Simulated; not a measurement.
Single-point calculation, with input and output: Ba

Ba (Im-3m, 1 atom in the cell), computed with DFT r2SCAN, spin-orbit coupling, plane waves, PAW.

It belongs to a series of runs on one base structure; here: volume × 0.96, atoms carried along. Figures and captions count atoms from 1; the log counts them from 0 in places.

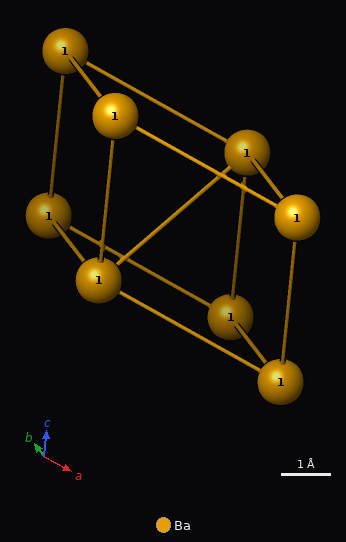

Figure 1. The input geometry (ball-and-stick view of the cell of the calculation, seen slightly off an axis; atoms are numbered from 1 in the order of the input). An atom can appear more than once, as a periodic image. Near neighbours in the periodic cell (some may lie outside the picture): Ba has 8 Ba at 4.29 Å.

Input:
```yaml
crystal:
  lattice:
    - [-2.4760768704, 2.4760768704, 2.4760768704]
    - [2.4760768704, -2.4760768704, 2.4760768704]
    - [2.4760768704, 2.4760768704, -2.4760768704]
  atoms:
    - { symbol: Ba, position: [0.0, 0.0, 0.0] }
basis:
  ecutwfc: 500
  ecutrho_ratio: 4
kpoints:
  mp_grid: { grid: [6, 6, 6] }
hamiltonian:
  xc: r2scan
scf:
  occupations: { method: gaussian, width: 0.05 }
output:
  forces: true
  stress: true
  eigenvalues: true
  populations: true
  topological_invariants: true
magnetization:
  noncollinear: true
  spin_orbit: true
```

Run on 4 threads of Arm Neoverse V1, 24 GiB of memory available, shared host.

Run as:
```bash
dft run input.yaml --threads 4 --pin off --max-ram 9216MiB --backend cpu --events-out ev --progress --plain --runs-dir out
```

Log:
```
Engine: dft, aarch64-unknown-linux-gnu
Pseudopotentials: kind: paw_fr
Pseudopotential: Ba, paw_fr, valence charge 10, recommended cutoff 500 eV (meta_gga), Ba.paw#standard-fr
Functional definition: r2SCAN
  parameter k0 = 0.174
  parameter k1 = 0.065
  parameter a1 = 4.9479
  exchange = r2scan_x(k0 = k0, k1 = k1, a1 = a1)
  correlation = r2scan_c
non-collinear run that drives no moment, with spin-orbit: no starting moment large enough to seed its density (crystal.atoms[].spin), no starting occupations that ask for one, no magnetisation constraint and no magnetic field, so the semilocal B_xc is pinned to zero
Crystal: 1 atoms, lattice volume = 60.723 Å³
Basis set: ecut = 500 eV, 1505 PW (Γ), exchange–correlation on 128×128×128 points (64 copies of the dense FFT grid, shifted against one another)
Bands: 18, of which v1, the nominal top of the filled ones, is band 10 counted from 1 (9 counted from 0)
Symmetry: 48 space group operations + 48 with time reversal
Magnetic group: BNS 229.141 (UNI 1643), of the structure as read, at distance tolerance 3.9e-5 Å
k-points: 16 of 216
Projection manifold: j_resolved (fully-relativistic pseudo-atomic orbitals)
Non-local potential: Ba, projectors of the file, l = 0: 3, l = 1: 4, l = 2: 4, l = 3: 4
PAW form: soft (Blöchl's): semilocal exchange-correlation on the pseudo side does not see the compensation charge
PAW frozen core: Ba, regenerated for the run's functional (the file was generated under x = pbe(κ = 0.804, μ = 0.2195149727645171), c = pbe(β = 0.06672455060314922))
PAW one-centre angular grid: Ba, 302 points (default); XC on 160 Gauss nodes
Initial density: superposition of atomic densities (chi_scale 0.1, normalization cell)
Initial wavefunctions: pseudopotential atomic-orbital guess
Functional: x = r2scan, c = r2scan; τ floored in thin density (d = 2e-4 eV/Å³)
iter 1 solved again at ethr=3.05e-4 eV; its pass at ethr=3.10e-3 eV (dr2=3.05e-2 eV) is discarded
SCF iter   1: F=—  HF=-5950.949703 eV  |F-HF|=—  |Δ(HF+E_count)|=         —  Δρ=7.62e-3  dr2=3.09e-2  dr2_τ=3.19e-4  dr2_m=0.00e0 (ungated)  ethr=3.05e-4  |M|=0.00e0 ∫|m|=0.00e0 μB  |m|>n=0.0e0 m-floor=0.0e0 τ_xc=0.0e0  β_m=0.30  ⟨swp⟩=1.2  Hψ=1221  notcnv=0
preconditioner: auto → none  [insulator: Δε(μ)=0.057 eV  Ē_g=3.130 eV  σ=0.050 eV  W_gap=0.58  n_scr=12 (ndim 8)  ℏωp=6.7 eV  f_vac=0.000  D(μ)=1.36/eV (n_scr^D=12)  ε∞_Penn≈5.6]
SCF iter   2: F=—  HF=-5951.018462 eV  |F-HF|=—  |Δ(HF+E_count)|=   6.88e-2  Δρ=5.39e-3  dr2=1.52e-2  dr2_τ=1.03e-4  dr2_m=0.00e0 (ungated)  ethr=3.05e-4  |M|=0.00e0 ∫|m|=0.00e0 μB  |m|>n=0.0e0 m-floor=0.0e0 τ_xc=0.0e0  β_m=0.61  ⟨swp⟩=3.3  Hψ=308  notcnv=0
SCF iter   3: F=—  HF=-5951.029382 eV  |F-HF|=—  |Δ(HF+E_count)|=   1.09e-2  Δρ=2.90e-4  dr2=4.80e-5  dr2_τ=4.27e-6  dr2_m=0.00e0 (ungated)  ethr=1.52e-4  |M|=0.00e0 ∫|m|=0.00e0 μB  |m|>n=0.0e0 m-floor=0.0e0 τ_xc=0.0e0  β_m=0.64  ⟨swp⟩=3.9  Hψ=328  notcnv=0
SCF iter   4: F=—  HF=-5951.029771 eV  |F-HF|=—  |Δ(HF+E_count)|=   3.89e-4  Δρ=9.39e-5  dr2=5.50e-6  dr2_τ=7.52e-8  dr2_m=0.00e0 (ungated)  ethr=4.80e-7  |M|=0.00e0 ∫|m|=0.00e0 μB  |m|>n=0.0e0 m-floor=0.0e0 τ_xc=0.0e0  β_m=0.72  ⟨swp⟩=2.0  Hψ=227  notcnv=0
SCF iter   5: F=—  HF=-5951.029782 eV  |F-HF|=—  |Δ(HF+E_count)|=   1.05e-5  Δρ=2.34e-5  dr2=3.63e-7  dr2_τ=2.42e-9  dr2_m=0.00e0 (ungated)  ethr=5.50e-8  |M|=0.00e0 ∫|m|=0.00e0 μB  |m|>n=0.0e0 m-floor=0.0e0 τ_xc=0.0e0  β_m=0.86  ⟨swp⟩=2.0  Hψ=217  notcnv=0
SCF iter   6: F=-5951.029782 eV  HF=-5951.029782 eV  |F-HF|=3.29e-8  |Δ(HF+E_count)|=   8.13e-7  Δρ=5.16e-6  dr2=1.33e-8  dr2_τ=1.39e-10  dr2_m=0.00e0 (ungated)  ethr=1.00e-9  |M|=0.00e0 ∫|m|=0.00e0 μB  |m|>n=0.0e0 m-floor=0.0e0 τ_xc=0.0e0  ⟨swp⟩=7.4  Hψ=823  notcnv=0
Converged-ψ floor refinement (derivative, response, wavefunction or occupation consumer): ⟨swp⟩=8.9  Hψ=1925  notcnv=0
SCF 1 converged in 6 iterations: F = -5951.029782 eV  dr2 = 1.33e-8
  greatest PAW one-centre occupation: 0.952 electrons in one spin orbital (limit 2), on the Ba atom at site 0 (counted from 0), in its partial waves of l = 0
```

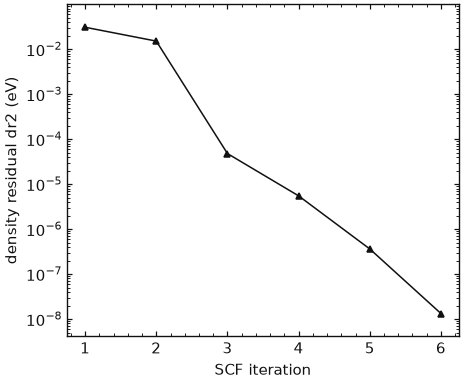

Figure 2. Convergence of the self-consistent field: density residual dr2 against the SCF iteration. The residual falls at every step.

```
NSCF: frozen V_eff on 28 k-points
SCF converged after 6 iterations
Magnetization: |M| = 0.0000 μB,  M = (+0.0000, +0.0000, +0.0000) μB
Absolute magnetization: 0.0000 μB (∫|m|)
  site 0: m = (+0.0000, +0.0000, +0.0000) μB, |m| = 0.0000 μB  (R = 1.77 Å)
Free energy (F): -5951.029782 eV
Harris-Foulkes:  -5951.029782 eV  (|F-HF|=3.29e-8)
Internal energy: -5951.029024 eV  (E = F + TS)
E sigma→0 (E₀):  -5951.029403 eV
Entropy (-TS):   -0.000759 eV (-0.759 meV/atom)
Fermi energy:    6.244945 eV
--- Per-component energies (eV) ---
  E_band       = -86.975082
  E_kinetic    = 166.741272
  E_local      = -366.531828  (includes V_loc(G=0)·N_el)
  E_nonlocal   = 55.853297
  E_hartree    = 115.136412
  E_xc         = -155.200300
  E_vxc        = -144.947797  (∫ρ·V_xc dr)
  E_paw        = -5237.997834  (= ΣΔE_a)
  E_vpaw       = -35.552915  (= ΣTr[D̂ρ^β])
  E_aug_tail   = -0.000001  (compensation charges beyond the density's cutoff)
  E_vtau       = 7.191193  (kinetic-family band-sum trace: ∫τ·v_τ [+ j·A + Jᵃ·Aᵃ] dr)
  E_ewald      = -529.099804
  E_core_change = 0.069762  (= ΣΔE_core)
  E_smearing   = -0.000759  (= −TS)
  E_closure    = -0.000000  (closes the sum)
  Σ components = -5951.029782   (vs F -5951.029782, Δ=0.00e0)
--- Forces (eV/Å), atoms counted from 1 ---
  atom   1  Ba     0.00000000    -0.00000000     0.00000000
  max |Σ_I F_I| component: 4.03e-31 eV/Å
--- Stress (GPa, compression-positive) ---
        0.739636      -0.000000      -0.000000
        0.000000       0.739636       0.000000
       -0.000000       0.000000       0.739636
  P = ⅓ Tr σ = 0.7396 GPa (7.396 kbar)
--- Band table (eV; the first three rows and the last of 16) ---
  k-point 0: bands = ["-23.6110", "-23.6110", "-9.6053", "-9.6053", "-7.5335", "-7.5335", "-7.5335", "-7.5335", "3.3229", "3.3229", "8.3452", "8.3452", "8.3452", "8.3452", "8.4376", "8.4376", "9.7595", "9.7595"]
  k-point 1: bands = ["-23.5972", "-23.5972", "-9.6548", "-9.6548", "-7.6486", "-7.6486", "-7.5557", "-7.5557", "3.8619", "3.8619", "7.9229", "7.9229", "7.9353", "7.9353", "8.9074", "8.9074", "9.3726", "9.3726"]
  k-point 2: bands = ["-23.5693", "-23.5693", "-9.7584", "-9.7584", "-7.8568", "-7.8568", "-7.5976", "-7.5976", "4.9515", "4.9515", "7.2271", "7.2271", "7.3195", "7.3195", "9.7385", "9.7385", "9.8896", "9.8896"]
  k-point 15: bands = ["-23.5159", "-23.5159", "-9.8919", "-9.8919", "-7.9284", "-7.9284", "-7.9284", "-7.9284", "5.5053", "5.5053", "5.5053", "5.5053", "10.4374", "10.4374", "10.8438", "10.8438", "10.8438", "10.8438"]
--- Löwdin populations: 1 site ---
  site symbol       q [e]
     0     Ba      9.3669
  spilling = 0.063314 (of n_electrons = 10.000000)
--- Topological invariants of the lowest 10 bands, as many as the electrons (of this functional, at the state reached) ---
  no Z2 indices: the filled and the empty bands touch
  bands 10 and 11 are not found separated in these cells of the mesh, within one of each symmetry-equivalent set of those that the search began with, neighbours on one line: 2
    smallest gap kept 0 eV, known to 5.2e-4 eV, at k = (0.5000, 0.5000, 0.5000) in reciprocal vectors, cells: 2
  smallest direct gap kept (no minimum is searched for): 0 eV, known to 5.2e-4 eV, at k = (-0.5000, -0.5000, -0.5000) in reciprocal vectors
  plane       ν
  k1 = 0      0
  k1 = 1/2    –   in a cell that reaches it, or an image of one, bands 10 and 11 touch: smallest gap kept 0 eV, known to 5.2e-4 eV, at k = (0.5000, 0.5000, 0.5000) in reciprocal vectors
  k2 = 0      0
  k2 = 1/2    –   in a cell that reaches it, or an image of one, bands 10 and 11 touch: smallest gap kept 0 eV, known to 5.2e-4 eV, at k = (0.5000, 0.5000, 0.5000) in reciprocal vectors
  k3 = 0      0
  k3 = 1/2    –   in a cell that reaches it, or an image of one, bands 10 and 11 touch: smallest gap kept 0 eV, known to 5.2e-4 eV, at k = (0.5000, 0.5000, 0.5000) in reciprocal vectors
```

File populations.tsv:
```
# site	symbol	l	j	q
# orbitals = lowdin
# n_electrons = 10.000000
# spilling = 0.063314
0	Ba	0_5S	0.5	1.988572
0	Ba	0_6S	0.5	1.387482
0	Ba	1_5P	0.5	1.997466
0	Ba	1_5P	1.5	3.993335
```

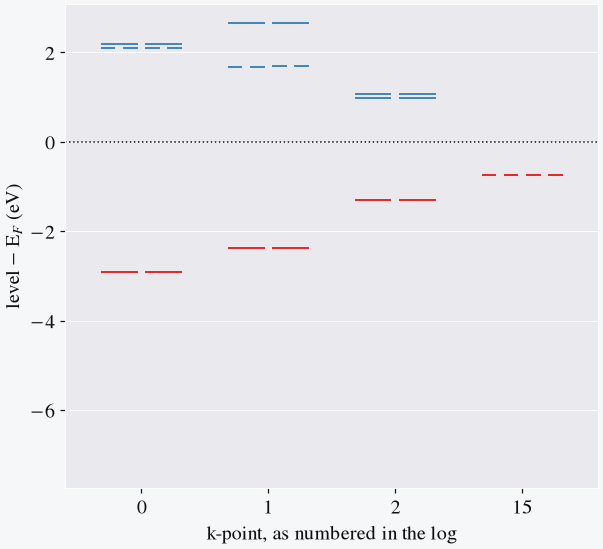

Figure 3. Kohn–Sham levels near the Fermi level (dotted) at the few k-points that the log prints; levels within 0.02 eV of each other stand side by side. The system is metallic on the full mesh.

Results in brief:

| quantity | value |
| --- | --- |
| outcome | converged |
| space group (tolerance 0.01 Å) | Im-3m (229) |
| electrons treated | 10 |
| free energy | −5951.0298 eV |
| Fermi energy | 6.245 eV |
| gap on the k-point mesh | none (metallic) |
| net moment of the cell | 0.00 μB |
| integrated absolute moment | 0.00 μB |
| pressure | 0.74 GPa |
| largest force (length of the vector) | under 0.001 eV/Å |
| wall time | 36 s (CPU time 2.3 min) |
| peak memory | 0.83 GiB |
